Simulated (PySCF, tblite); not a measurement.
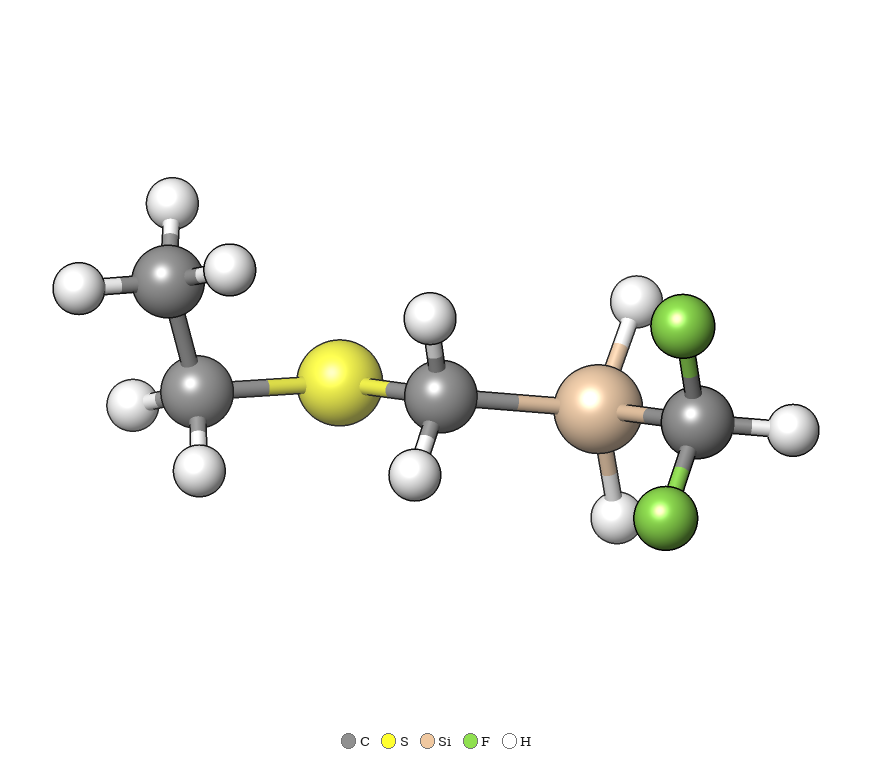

Ball-and-stick drawing of a structure.

The computed structure is the end point of a GFN2-xTB optimisation. A GFN2-xTB frequency run at this geometry shows a minimum.

Describe the molecule.

The molecule is C₄H₁₀F₂SSi. Its SMILES string is `CCSC[SiH2]C(F)F`. It has no ring. Among its groups: thioether, C–F bond, Si–H bond. The point group is C1. Coordination: 4 C tetrahedral; 1 S bent; 1 Si tetrahedral.

The parts below concern this one geometry. Atoms keep their numbers from picture to picture.

**Electronic properties**

A GFN2-xTB frequency run at this geometry shows a minimum. Properties computed with PBE0/pcSseg-1, gas phase (PySCF 2.14.0).

What does the calculation give?

- dipole moment: 0.69 D
- HOMO energy (Kohn–Sham orbital): −6.51 eV
- LUMO energy (Kohn–Sham orbital): 0.28 eV
- HOMO–LUMO gap: 6.78 eV

**NMR shielding**

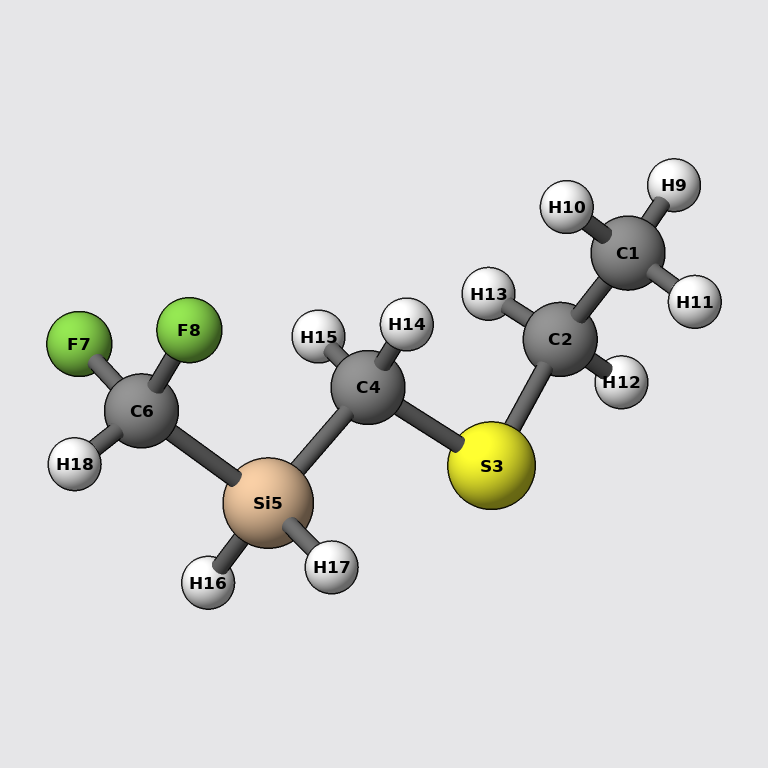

A GFN2-xTB frequency run at this geometry shows a minimum. Level of theory: GIAO PBE0/pcSseg-1 NMR shielding, non-relativistic, gas phase (PySCF 2.14.0). Principal shieldings σ11 ≤ σ22 ≤ σ33, span Ω = σ33 − σ11, skew κ = 3(σiso − σ22)/Ω.

Give the shielding tensors of the S atoms.

| atom | σ11 | σ22 | σ33 | σiso | Ω | κ |
| --- | --- | --- | --- | --- | --- | --- |
| S3 | 422.4 | 426.7 | 712.1 | 520.4 | 289.7 | 0.97 |

Shieldings and span in ppm.

**Bond orders**

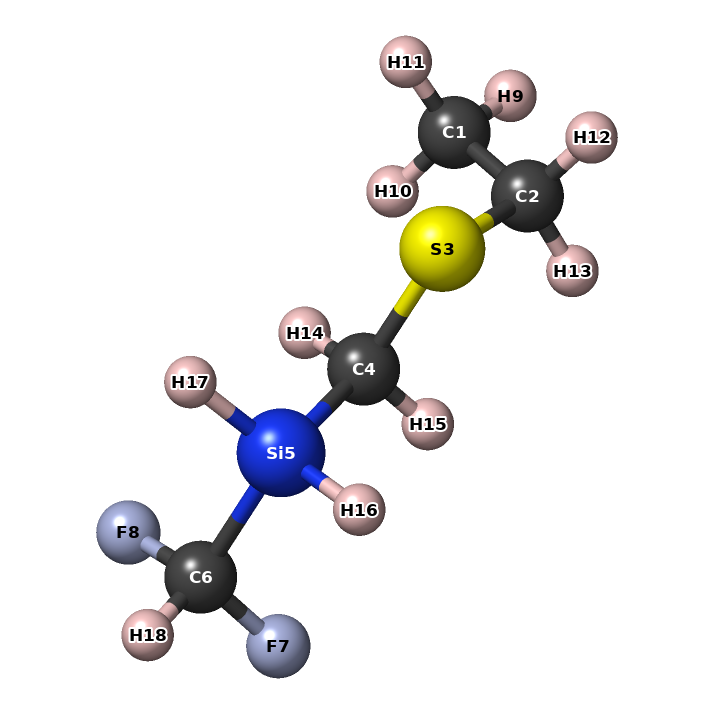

Every bond is drawn as one stick. A GFN2-xTB frequency run at this geometry shows a minimum. Method: PBE0/pcSseg-1 (PySCF 2.14.0).

List the Mayer bond orders of C1–C2, C2–S3, S3–C4, C4–Si5, Si5–C6, C6–F7, C6–F8 (bonds between heavy atoms, one of each equivalent set).

```csv
bond,Mayer order,length (Å)
C1–C2,1.02,1.516
C2–S3,1.00,1.830
S3–C4,0.99,1.826
C4–Si5,0.89,1.896
Si5–C6,0.84,1.940
C6–F7,0.91,1.363
C6–F8,0.91,1.363
```

**Charges**

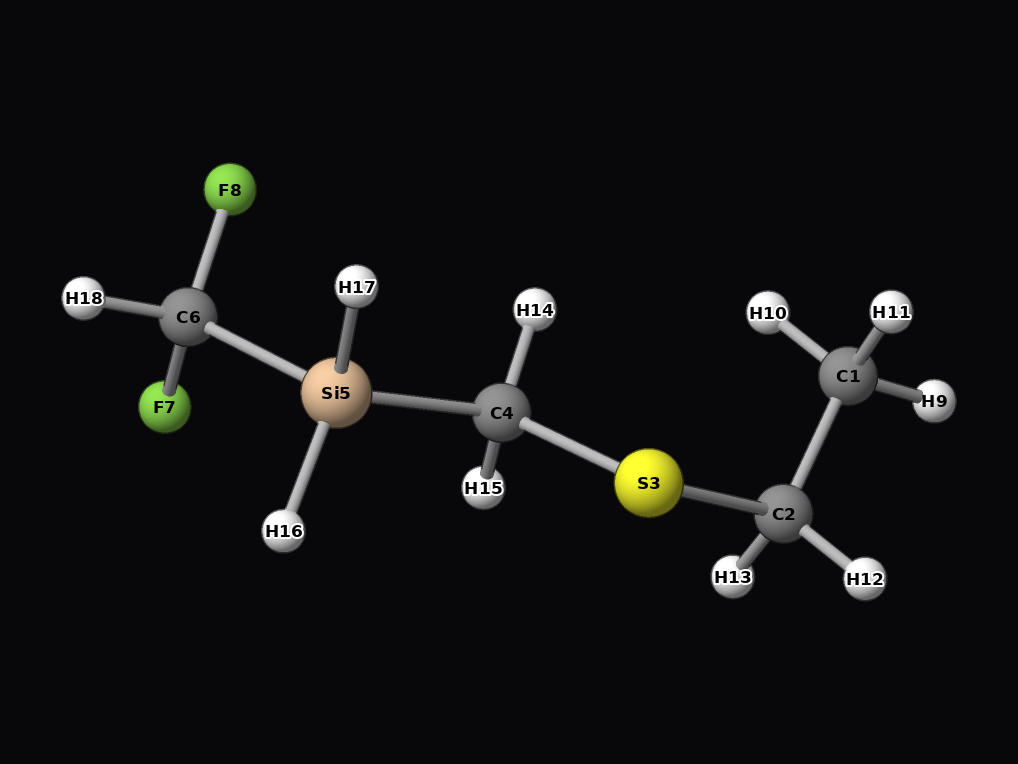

The questions are on Mulliken charges. A GFN2-xTB frequency run at this geometry shows a minimum. Properties computed with PBE0/pcSseg-1, gas phase (PySCF 2.14.0).

List the Mulliken charges.

```json
{"atom": "C1", "value (e)": "−0.26"}
{"atom": "C2", "value (e)": "−0.36"}
{"atom": "S3", "value (e)": "−0.05"}
{"atom": "C4", "value (e)": "−0.65"}
{"atom": "Si5", "value (e)": "0.68"}
{"atom": "C6", "value (e)": "0.24"}
{"atom": "F7", "value (e)": "−0.31"}
{"atom": "F8", "value (e)": "−0.31"}
{"atom": "H9", "value (e)": "0.12"}
{"atom": "H10", "value (e)": "0.12"}
{"atom": "H11", "value (e)": "0.13"}
{"atom": "H12", "value (e)": "0.16"}
{"atom": "H13", "value (e)": "0.15"}
{"atom": "H14", "value (e)": "0.19"}
{"atom": "H15", "value (e)": "0.18"}
{"atom": "H16", "value (e)": "−0.06"}
{"atom": "H17", "value (e)": "−0.06"}
{"atom": "H18", "value (e)": "0.11"}
```

Mulliken values depend strongly on the basis set and can even reverse the polarity of a bond. The geometry is semi-empirical. Around Si such bond lengths and angles can be off by a tenth of an ångström or more and by several degrees, and values that hang on the shape move with them.

Wall times with 18 atoms in the input: PBE0/pcSseg-1 NMR shielding in PySCF, 44 s, on one thread of Arm Neoverse V1. The hosts were shared with other jobs, which can slow a run.
